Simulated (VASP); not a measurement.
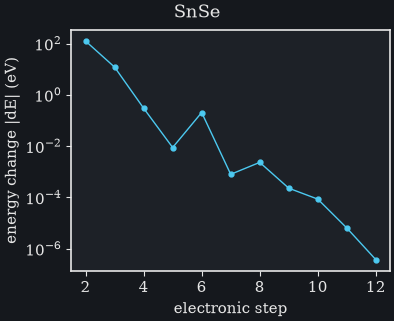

The plot shows the electronic steps of a calculation: energy change |dE|.

SnSe (2 atoms in the cell), run with VASP.

INCAR
```
ENCUT = 520.000000
SIGMA = 0.020000
GGA = PE
PREC = Accurate
IBRION = -1
ISIF = 2
ISMEAR = -1
NBANDS = 17
NSW = 0
LASPH = .TRUE.
LCHARG = .FALSE.
LWAVE = .FALSE.
LREAL = .FALSE.
EDIFF = 1e-06
NELM = 76
```

KPOINTS
```
KPOINTS created by Atomic Simulation Environment
0
Gamma
8 8 8
0 0 0
```

POSCAR
```
Sn Se
 1.0000000000000000
     0.0772543785000000    3.0793675323000000    3.0793675323000000
     3.0793675323000000    0.0772543785000000    3.0793675323000000
     3.0793675323000000    3.0793675323000000    0.0772543785000000
 Sn  Se
   1   1
Cartesian
  0.0000000000000000  0.0000000000000000  0.0000000000000000
  3.1179947215500001  3.1179947215500001  3.1179947215500001
```

Did the calculation converge?

Answer. It converged, after 12 steps. The energy change falls unevenly and jumps up by a factor of two or more twice on the way down, most sharply at step 6 (by a factor of about 25). The jump at step 6 comes where the charge density, held fixed for the first 5 steps, starts to be updated.

The VASP run behind this (2 atoms in its input) took 15 s of wall time on one MPI rank of Intel Xeon 6975P-C. Command: `mpirun -np 1 vasp_std`. The host was shared with other jobs, which can slow a run.
